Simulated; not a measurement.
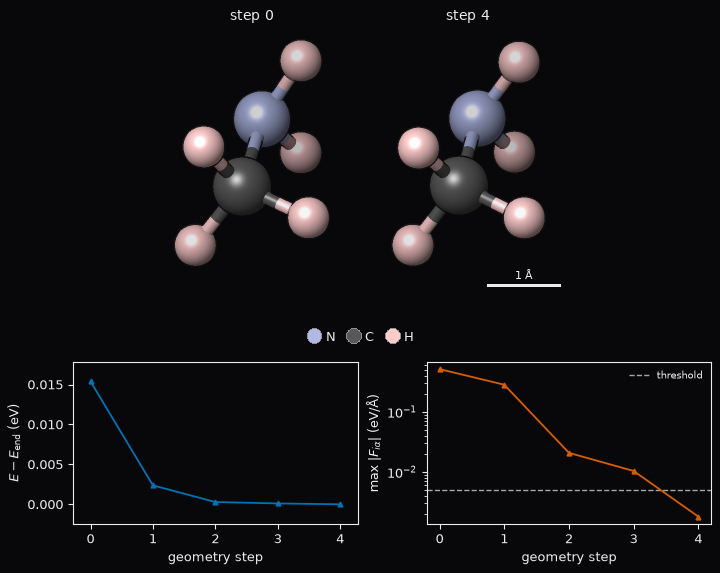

First and last geometry of a relaxation of CH5N, with the history of the run. Style: ball-and-stick. Shown from a free direction.

It is one of the separated products of a reaction.

Computed with RKS PBE0-D4/def2-TZVP. (force threshold 0.005 eV/Å; at most 200 steps)

Read the history and describe the run.

It converged. The energy falls by 0.015 eV in 4 geometry steps. The largest force component goes from 0.52 to 0.0018 eV/Å. The atom that moves furthest after the best rigid fit is an H atom (0.036 Å). Largest moves by element: H 0.036 Å, C 0.020 Å, N 0.014 Å. Among the contacts that change: C–N 1.468 → 1.453 Å, C–H 1.092 → 1.100 Å, H–N 1.018 → 1.012 Å. Among the angles between lasting bonds that change: N–C–H 112.4° → 115.4°.

```
step  E − E(0), eV  largest force component, eV/Å
   0        0.0000                         0.5191
   1       -0.0130                         0.2853
   2       -0.0151                         0.0209
   3       -0.0153                         0.0104
   4       -0.0154                         0.0018
```

Run time: the PBE0-D4/def2-TZVP relaxation behind this (7 atoms in its input) took 2.8 s of wall time on 4 threads of Arm Neoverse V1. Command: `dft run in.yaml --threads 4 --pin off --events-out ev --progress --plain --max-ram 9574MiB`. The host was shared, and the program was a development build.
